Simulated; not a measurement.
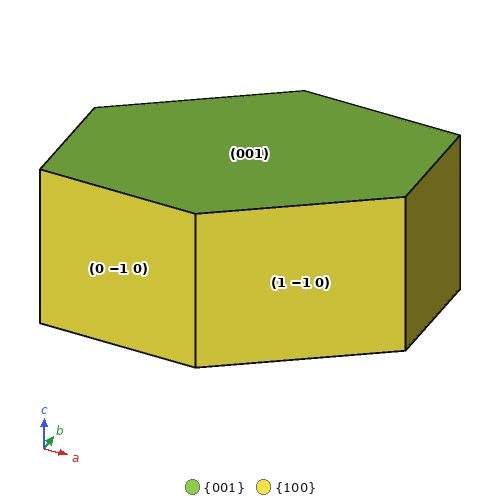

CmCl₂, space group P-3m1 (No. 164), a = 3.797 Å, b = 3.797 Å, c = 7.718 Å, α = 90.00°, β = 90.00°, γ = 120.00°. BFDH (Bravais–Friedel–Donnay–Harker) growth shape, computed from the cell and space group alone: each face lies at a distance from the centre proportional to 1/d(hkl), with d taken for the first order that the space group does not extinguish. It ignores bonding, solvent and kinetics. Origin: the geometry relaxed at fixed volume with DFT PBEsol, scalar-relativistic, plane waves, PAW; the starting structure was generated, so it need not be a known form of this composition. Forms under 0.4 % of the area are left out.

**Which form makes up most of the surface, and how much?**

{001}, with 2 faces and about 54 % of the area; its spacing is d = 7.718 Å.

**Describe the habit.**

It is plate-like. Widths along a, b and c stand as 1.00 : 1.00 : 0.37.

**How many faces does the whole crystal have, by form?**

8 faces: 2 of {001} and 6 of {100}.

**List the forms with their spacings and shares.**

| form | faces | d (Å) | share of area (%) |
| --- | --- | --- | --- |
| {001} | 2 | 7.718 | 54.0 |
| {100} | 6 | 3.289 | 46.0 |

The PBEsol fixed-volume relaxation behind this (3 atoms in its input) took 16 s of wall time on 4 threads (processor not recorded). The program was a development build.
